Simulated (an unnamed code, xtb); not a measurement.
**Redistribution: CH7ClSi2 + SiH2(OH)(SiH3) → CH8OSi2 + SiH2(SiH3)Cl**

Species: CH7ClSi2 `C[SiH2][SiH2]Cl`, singlet; SiH2(OH)(SiH3) (disilanol), singlet; CH8OSi2 `C[SiH2][SiH2]O`, singlet; SiH2(SiH3)Cl, singlet. The partners trade Cl for OH; both sit on Si, so the bond types are kept.

Shapes, held fixed at every level: PBE0-D4/def2-TZVP. Flexible molecules stand in one conformer, not always the lowest. Programs: unnamed code, xtb 6.7.1. Electronic energies: no zero-point or thermal term.

| level | kind | ΔE (kJ/mol) | less CCSD(T)/CBS estimate | core time (sum over the molecules) |
| --- | --- | --- | --- | --- |
| GFN2-xTB | semi-empirical | 0.0 | -1.4 | – |
| r2SCAN-D4/def2-TZVPP | meta-GGA | +1.6 | +0.2 | 44 s |
| B3LYP-D4/def2-TZVPP | global hybrid | +1.6 | +0.2 | 46 s |
| B2PLYP/def2-TZVPP | double hybrid | +1.5 | +0.1 | 50 s |
| MP2/def2-TZVPP | perturbation theory | +1.5 | +0.1 | – |
| CCSD(T)/def2-TZVPP | coupled cluster or CI | +1.5 | +0.1 | 14 min |
| CCSD/def2-TZVPP | coupled cluster or CI | +1.5 | +0.1 | – |
| CCSD(T)/CBS estimate | coupled cluster or CI | +1.4 | 0.0 | 17 min |

The highest level, CCSD(T)/CBS estimate, gives ΔE = +1.4 kJ/mol; the levels span 0.0 to +1.6. That is about zero within the method's error. The column of differences is taken from that level and isn't an error. No measured value is set beside it here. The CBS estimate extrapolates MP2 from def2-TZVPP and def2-QZVPP and adds CCSD(T) − MP2 in the triple-zeta set, cores frozen. Core time is wall time times threads, on shared x86 and Arm servers, and rough.

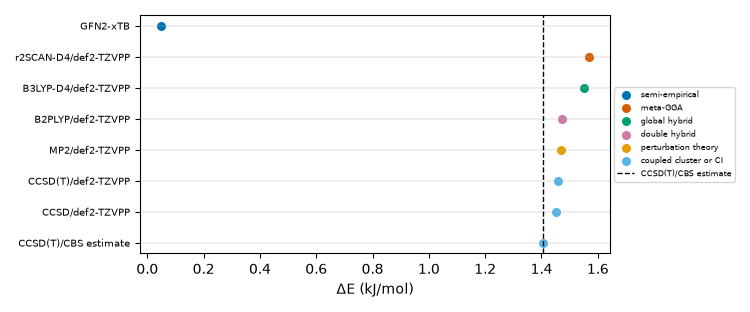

The values of the table, level by level.

Run times: on 1 to 4 threads of various AMD EPYC, Arm Neoverse and Intel Xeon processors (where recorded), plus one NVIDIA H100 GPU for one of the runs. For example: PBE0-D4/def2-TZVP vibrational analysis in the unnamed code (2 runs, 8 to 9 atoms), 69 to 80 s each on 2 threads. The times give a sense of scale, and aren't a controlled comparison. Some hosts and some GPUs were shared, and the unnamed code was a development build.
